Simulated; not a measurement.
## Electronic structure of H₃Pt₁₈C (slab) in real space

Input file:

```
crystal:
  lattice:
    - [8.3240610281, 0.0, 0.0]
    - [4.1620305141, 7.208848313, 0.0]
    - [0.0, 0.0, 28.7965673689]
  atoms:
    - { symbol: Pt, position: [0.0, 0.0, 0.2083581672] }
    - { symbol: Pt, position: [0.0, 0.3333333333, 0.2083581672] }
    - { symbol: Pt, position: [0.0, 0.6666666667, 0.2083581672] }
    - { symbol: Pt, position: [0.3333333333, 0.0, 0.2083581672] }
    - { symbol: Pt, position: [0.3333333333, 0.3333333333, 0.2083581672] }
    - { symbol: Pt, position: [0.3333333333, 0.6666666667, 0.2083581672] }
    - { symbol: Pt, position: [0.6666666667, 0.0, 0.2083581672] }
    - { symbol: Pt, position: [0.6666666667, 0.3333333333, 0.2083581672] }
    - { symbol: Pt, position: [0.6666666667, 0.6666666667, 0.2083581672] }
    - { symbol: Pt, position: [0.1111111111, 0.1111111111, 0.2870315184] }
    - { symbol: Pt, position: [0.1111111111, 0.4444444444, 0.2870315184] }
    - { symbol: Pt, position: [0.1111111111, 0.7777777778, 0.2870315184] }
    - { symbol: Pt, position: [0.4444444444, 0.1111111111, 0.2870315184] }
    - { symbol: Pt, position: [0.4444444444, 0.4444444444, 0.2870315184] }
    - { symbol: Pt, position: [0.4444444444, 0.7777777778, 0.2870315184] }
    - { symbol: Pt, position: [0.7777777778, 0.1111111111, 0.2870315184] }
    - { symbol: Pt, position: [0.7777777778, 0.4444444444, 0.2870315184] }
    - { symbol: Pt, position: [0.7777777778, 0.7777777778, 0.2870315184] }
    - { symbol: Pt, position: [0.2222222222, 0.2222222222, 0.3657048695] }
    - { symbol: Pt, position: [0.2222222222, 0.5555555556, 0.3657048695] }
    - { symbol: Pt, position: [0.2222222222, 0.8888888889, 0.3657048695] }
    - { symbol: Pt, position: [0.5555555556, 0.2222222222, 0.3657048695] }
    - { symbol: Pt, position: [0.5555555556, 0.5555555556, 0.3657048695] }
    - { symbol: Pt, position: [0.5555555556, 0.8888888889, 0.3657048695] }
    - { symbol: Pt, position: [0.8888888889, 0.2222222222, 0.3657048695] }
    - { symbol: Pt, position: [0.8888888889, 0.5555555556, 0.3657048695] }
    - { symbol: Pt, position: [0.8888888889, 0.8888888889, 0.3657048695] }
    - { symbol: Pt, position: [0.0, 0.0, 0.4443782207] }
    - { symbol: Pt, position: [0.0, 0.3333333333, 0.4443782207] }
    - { symbol: Pt, position: [0.0, 0.6666666667, 0.4443782207] }
    - { symbol: Pt, position: [0.3333333333, 0.0, 0.4443782207] }
    - { symbol: Pt, position: [0.3333333333, 0.3333333333, 0.4443782207] }
    - { symbol: Pt, position: [0.3333333333, 0.6666666667, 0.4443782207] }
    - { symbol: Pt, position: [0.6666666667, 0.0, 0.4443782207] }
    - { symbol: Pt, position: [0.6666666667, 0.3333333333, 0.4443782207] }
    - { symbol: Pt, position: [0.6666666667, 0.6666666667, 0.4443782207] }
    - { symbol: C, position: [0.2417663689, 0.3333333333, 0.5728657571] }
    - { symbol: C, position: [0.4249002978, 0.3333333333, 0.5728657571] }
    - { symbol: H, position: [0.1236371175, 0.4746814316, 0.5728657571] }
    - { symbol: H, position: [0.2296482259, 0.2626592148, 0.5422217228] }
    - { symbol: H, position: [0.2296482259, 0.2626592148, 0.6035097915] }
    - { symbol: H, position: [0.5430295492, 0.191985235, 0.5728657571] }
    - { symbol: H, position: [0.4370184408, 0.4040074518, 0.5422217228] }
    - { symbol: H, position: [0.4370184408, 0.4040074518, 0.6035097915] }
scf:
  occupations: { method: gaussian, width: 0.1 }
output:
  forces: true
  stress: false
  efg: {}
  write_density: true
  write_potential: true
  elf: true
  volumetric_format: npy
hamiltonian:
  xc: pbe
  dispersion: d3bj
efield:
  axis: 3
  dipole_correction: true
kpoints:
  mp_grid: { grid: [5, 5, 1] }
relax:
  f_tol: 0.02
  constraints:
    - { sites: [9, 10, 11, 12, 13, 14, 15, 16, 17, 0, 1, 2, 3, 4, 5, 6, 7, 8] }
```

Command:

```sh
dft run input.yaml --threads 8 --pin off --max-ram 20480MiB --backend cpu --events-out ev --progress --plain --runs-dir out
```

The fields are those of the relaxed geometry.

The calculation used DFT PBE+D3(BJ), scalar-relativistic, plane waves, PAW.

Core electrons are frozen (PAW), and the valence fields are smoothed inside the atomic spheres.

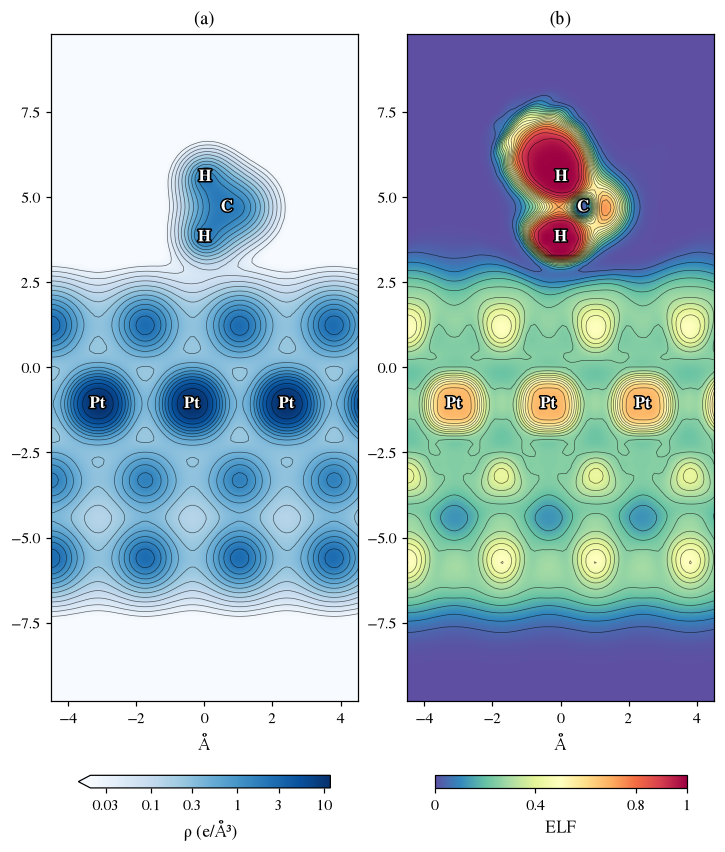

Figure 1. (a) valence pseudo-density; (b) electron localisation function on the (100) plane of the calculation cell, a cut from vacuum to vacuum.

Read the bonding off the picture.

The section cuts through Pt, C and H sites. Atoms just off the plane (Pt, 0.7 Å away) can leave unmarked features too. C–H (1.10 Å): ρ is about 1.9 e/Å³ halfway; the ELF climbs to about 1 towards the hydrogen, as it does in any bond to H: an ordinary covalent bond to hydrogen. Pt–Pt (2.78 Å): ρ is about 0.37 e/Å³ halfway; the ELF is about 0.30 at the midpoint: no localised pair shows between them. The density dies away to nearly zero in the vacuum. The features right at Pt lie inside the PAW spheres, where the map follows smoothed inner orbitals and isn't to be read closely.

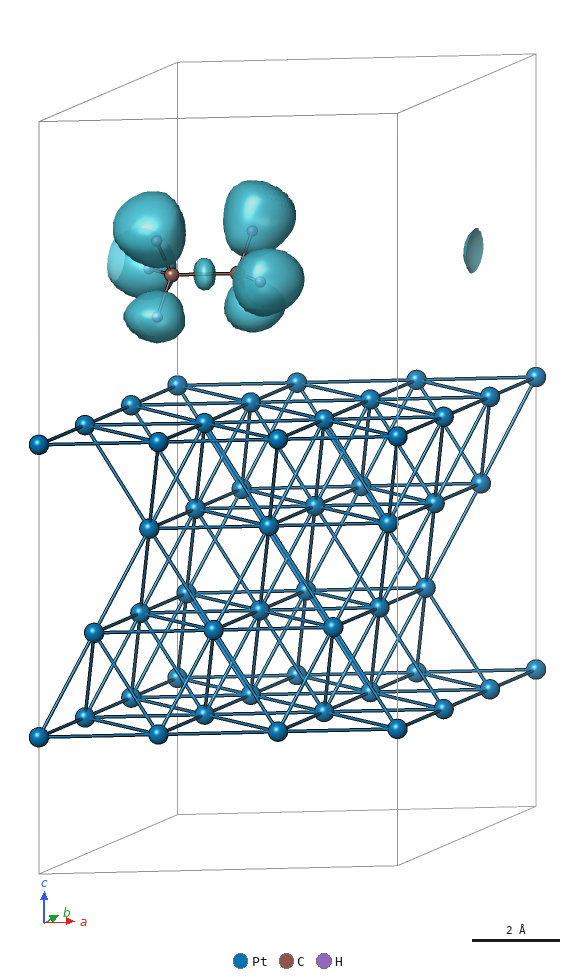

Figure 2. Isosurface of the electron localisation function at 0.85 (cyan), seen slightly off an axis. Core shells and regions of very low density are left out. Sticks mark near contacts.

Where are the electrons localised?

The surface consists of one region between bonded C–C atoms and six regions around hydrogen nuclei, counted in one cell of 44 atoms. Counts are for one cell; the picture repeats the cell along the surface.


 C–C (1.53 Å): the ELF peaks at about 0.95 between the atoms.

Metal or insulator at this level of theory?

It is metallic or semimetallic at this level of theory: no gap opens.

Run time: the PBE+D3(BJ) relaxation behind this (44 atoms in its input) took 9.7 min (wall time) on 8 threads of Intel Xeon 6975P-C (Granite Rapids), with a peak memory of 17 GiB. The host was shared with other jobs. The program was a development build.
